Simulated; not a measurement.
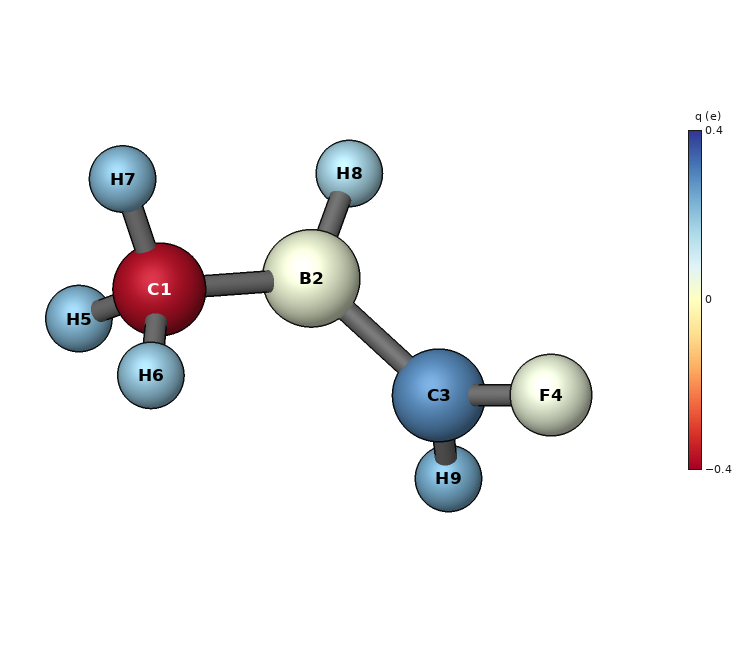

Atoms are coloured by their Mulliken charges. State: charge +1, singlet. The computed structure is the end point of a PBE0-D4/def2-TZVP optimisation. No frequency run is at hand to confirm it as a minimum. Level of theory: RKS PBE0-D4/def2-TZVP.

Which atom carries the highest charge (most positive or least negative)?

Answer. C3 (0.28 e).

And the lowest?

Answer. C1 (−0.37 e).

List the Mulliken charges.

```
atom  value (e)
  C1      −0.37
  B2       0.04
  C3       0.28
  F4       0.04
  H5       0.21
  H6       0.19
  H7       0.21
  H8       0.16
  H9       0.23
```

Mulliken values depend strongly on the basis set and can even reverse the polarity of a bond.

Cost: the PBE0-D4/def2-TZVP run behind this (9 atoms in its input) took 55 s on 2 threads of Arm Neoverse V2. The host was shared with other jobs. The program was a development build.
